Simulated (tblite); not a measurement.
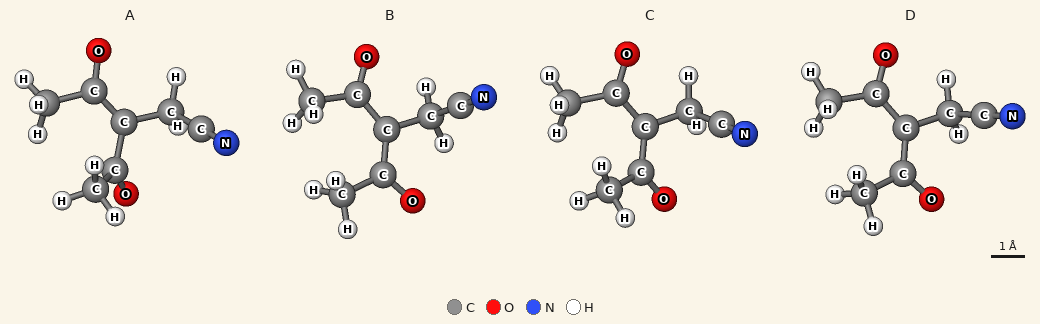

4 geometries from one relaxation of C₇H₈NO₂ (charge −1), in shuffled order. A ball-and-stick model, seen at a tilt.

Method: tblite, GFN2-xTB geometry optimisation, gas phase. 

Q: Order the frames from highest to lowest energy.

A: A, C, D, B. They are steps 0, 30, 70, 139, at +0.634 eV, +0.114 eV, +0.025 eV relative to the last. The energy falls by 0.634 eV in 139 geometry steps. The largest move after the best rigid fit is that of the N atom, 1.40 Å. Largest moves by element: N 1.40 Å, O 1.25 Å, H 1.10 Å, C 0.73 Å. Some distances before and after: C–C 1.501 → 1.412 Å, C–C 1.355 → 1.412 Å, C–C 1.465 → 1.432 Å, C–C 1.506 → 1.529 Å. Bond angles that change, for instance: C–C–C 122.9° → 113.7°, C–C–C 123.9° → 132.7°, C–C–O 129.2° → 122.2°. Groups turn about C–C by about 50°, C–C by about 50°, C–C by about 40°. Cost: 1 s on 1 thread of Arm Neoverse V1, on a shared host.
